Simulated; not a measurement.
A series of calculations on AlSiH4Cl3

## 1. Relaxation

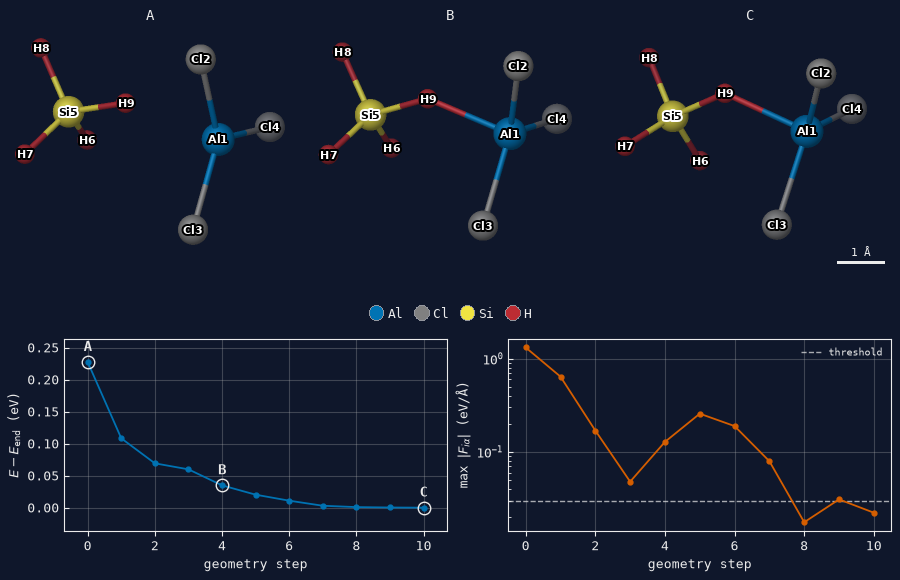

Frames of a relaxation of AlSiH4Cl3, marked on the history of the run. The picture is a ball-and-stick view, seen from a free direction.

The run was meant to prepare an end point of a later path (reaction) calculation, from a guessed geometry; whether the relaxed structure still is that end point isn't judged here.

Theory: RKS PBE/def2-SVP.

Input
```yaml
crystal:
  periodic: [false, false, false]
  atoms:
    - { symbol: Al, position_ang: [-0.040946, 0.391869, 0.083964] }
    - { symbol: Cl, position_ang: [0.039601, 0.936769, 2.201768] }
    - { symbol: Cl, position_ang: [1.735174, 0.209221, -1.017046] }
    - { symbol: Cl, position_ang: [-1.895068, 0.288311, -0.889703] }
    - { symbol: Si, position_ang: [0.147747, -2.94467, 1.161539] }
    - { symbol: H, position_ang: [-0.58258, -3.411807, -0.061988] }
    - { symbol: H, position_ang: [1.595133, -3.326598, 1.096075] }
    - { symbol: H, position_ang: [-0.502083, -3.464477, 2.408407] }
    - { symbol: H, position_ang: [0.066422, -1.459618, 1.232983] }
basis:
  gaussian: { orbitals: def2-SVP }
hamiltonian:
  xc: pbe
relax:
  f_tol: 0.03
  max_steps: 50
```

Command:
```bash
dft run input.yaml --threads 4 --pin off --max-ram 5120MiB --backend cpu --events-out ev --progress --plain --runs-dir out
```

### What happens along the run?

Cl2 moves most after the best rigid fit: 0.63 Å. Largest moves by element: Cl 0.63 Å, H 0.61 Å, Al 0.30 Å, Si 0.13 Å. Among the contacts that change: Al1–Si5 3.511 → 3.160 Å, Al1–H9 2.182 → 1.963 Å, Al1–Cl2 2.188 → 2.108 Å, Si5–H9 1.489 → 1.538 Å. Among the angles between lasting bonds that change: H8–Si5–H9 106.4° → 103.8°, H7–Si5–H9 108.0° → 105.6°, H6–Si5–H7 110.8° → 113.0°. After 10 geometry steps the energy has fallen by 0.227 eV. The largest force component goes from 1.3 to 0.022 eV/Å. From step 0 to 4: Cl2 moves most (0.47 Å), energy −0.193 eV. From step 4 to 10: H6 moves most (0.44 Å), energy −0.035 eV.

```
step  E − E(0), eV  largest force component, eV/Å
   0        0.0000                         1.3203
   1       -0.1191                         0.6422
   2       -0.1582                         0.1696
   3       -0.1676                         0.0480
   4       -0.1926                         0.1282
   5       -0.2072                         0.2574
   6       -0.2165                         0.1894
   7       -0.2244                         0.0795
   8       -0.2265                         0.0176
   9       -0.2272                         0.0310
  10       -0.2274                         0.0223
```

## 2. Relaxation

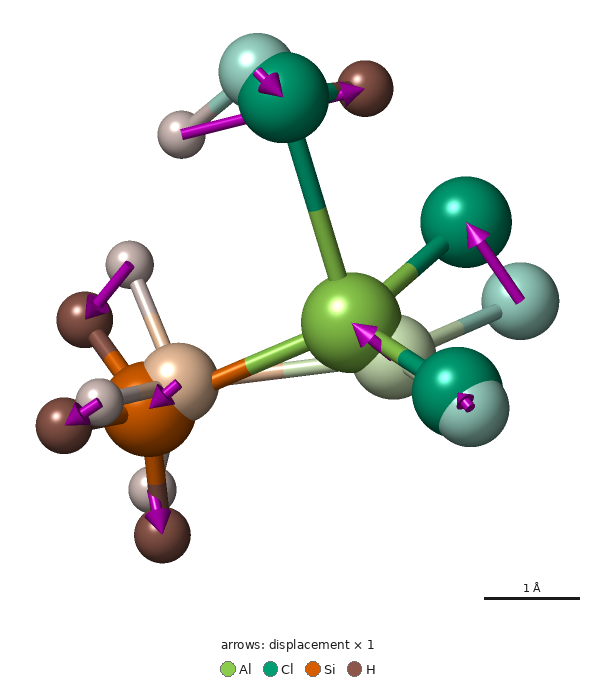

A relaxation of AlSiH$_{4}$Cl$_{3}$. The starting structure is drawn faded, the final one solid; purple arrows show the displacements, at their true length. The two geometries are superimposed by the best rigid fit.

Style: ball-and-stick. Shown at a tilt.

The run was meant to prepare an end point of a later path (reaction) calculation, from a guessed geometry; whether the relaxed structure still is that end point isn't judged here.

All numbers below come from RKS PBE/def2-SVP.

Input
```yaml
crystal:
  periodic: [false, false, false]
  atoms:
    - { symbol: Al, position_ang: [0.034821, -0.555088, -0.4751] }
    - { symbol: Cl, position_ang: [0.314945, 0.167424, 2.858827] }
    - { symbol: Cl, position_ang: [1.763359, 0.366495, -1.270013] }
    - { symbol: Cl, position_ang: [-1.834704, 0.347005, -0.885705] }
    - { symbol: Si, position_ang: [0.115306, -2.646716, 0.59551] }
    - { symbol: H, position_ang: [-0.475437, -3.768117, -0.217925] }
    - { symbol: H, position_ang: [1.512096, -3.029393, 1.004947] }
    - { symbol: H, position_ang: [-0.707913, -2.579455, 1.871079] }
    - { symbol: H, position_ang: [-0.159073, -1.083156, 2.73438] }
basis:
  gaussian: { orbitals: def2-SVP }
hamiltonian:
  xc: pbe
relax:
  f_tol: 0.03
  max_steps: 50
```

Run as
```bash
dft run input.yaml --threads 4 --pin off --max-ram 5120MiB --backend cpu --events-out ev --progress --plain --runs-dir out
```

> Which element moves most?

Hydrogen: up to 2.01 Å, against 1.03 Å for chlorine.

> Describe the change and its energy.

H9 moves most after the best rigid fit: 2.01 Å. Largest moves by element: H 2.01 Å, Cl 1.03 Å, Al 0.59 Å, Si 0.42 Å. Near-neighbour distances that change, for instance: Al1–Cl2 3.423 → 2.611 Å, Al1–Si5 2.351 → 2.436 Å, Al1–Cl4 2.116 → 2.194 Å, Si5–H8 1.520 → 1.508 Å. New bonds form, among them: Al1–Cl2 (3.42 → 2.61 Å). Among the angles between lasting bonds that change: Cl3–Al1–Cl4 117.6° → 113.5°, H6–Si5–H8 105.9° → 108.1°, Al1–Si5–H7 112.4° → 110.3°. Among other motions, groups turn about Al1–Si5 by about 25°. The energy falls by 0.300 eV in 29 accepted moves (35 points after the start). The largest force component goes from 0.85 to 0.03 eV/Å. The line search rejected the trial steps at points 7, 10, 13, 17, 24, 29 of the run, counted from 0. The forces were under the threshold at step 9 (counted from 0), but the run went on from there.

## 3. Path

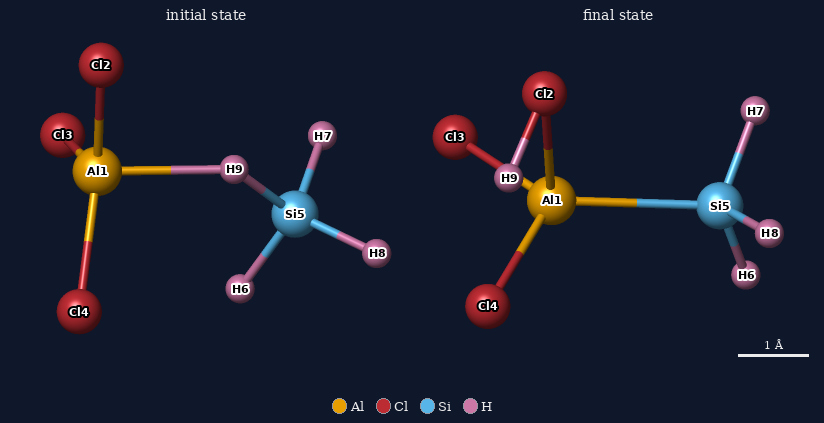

The two relaxed end points of a path for AlSiH4Cl3. A ball-and-stick model, seen at a tilt.

Level of theory: RKS PBE/def2-SVP.

Settings: 5 movable images; climbing image; force threshold 0.05 eV/Å; iteration limit 60.

Start:
```xyz
9

Al   -0.0644    0.1862    0.2962
Cl    0.2341    1.4774    1.9352
Cl    1.5739   -0.2686   -0.9663
Cl   -2.0157   -0.0683   -0.4696
Si    0.1761   -2.8718    1.0542
H    -0.2265   -3.0343   -0.3750
H     1.6117   -3.2143    1.3007
H    -0.7535   -3.5922    1.9842
H     0.0275   -1.3952    1.4563
```

End:
```xyz
9

Al    0.1234   -0.7514   -0.0038
Cl    0.3104    0.5309    2.2625
Cl    1.5760    0.1856   -1.2374
Cl   -1.8600    0.1769   -0.1311
Si    0.2931   -3.0539    0.7723
H     0.0194   -4.0446   -0.3302
H     1.6737   -3.3213    1.3143
H    -0.7010   -3.2968    1.8794
H    -0.8716    0.7937    1.6900
```

> What barrier does the band find between them, and by what path?

The highest point, image 3, lies 33.8 kcal/mol above the start and 6.9 kcal/mol above the end; the end is at +26.9 kcal/mol relative to the start. Breaking: Si5–H9 (1.54 → 1.99 at the top → 4.12 Å). Forming: Al1–Si5 (3.16 → 2.50 at the top → 2.44 Å), Cl2–H9 (2.92 → 1.77 at the top → 1.34 Å). The band is converged. At the top, the vibrational analysis gives one imaginary mode (298i cm⁻¹), as a transition state must have.

Energies of the converged images:

| image | path (Å) | E (kcal/mol) |
| --- | --- | --- |
| 0 | 0.00 | 0.0 |
| 1 | 1.15 | 1.1 |
| 2 | 2.30 | 21.8 |
| 3 | 3.46 | 33.8 |
| 4 | 4.73 | 29.4 |
| 5 | 5.99 | 29.0 |
| 6 | 7.26 | 26.9 |

The geometry at the top of the path:

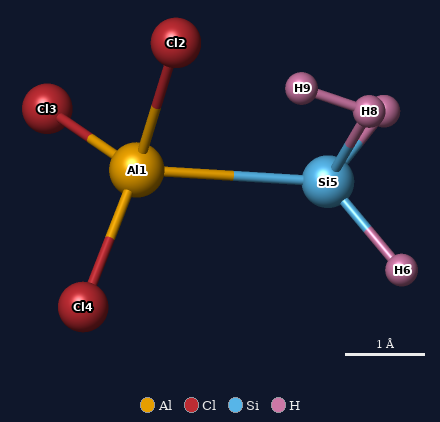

The run took 78 s on 4 threads of Arm Neoverse V2, with other jobs on the host, peak memory 0.17 GiB.
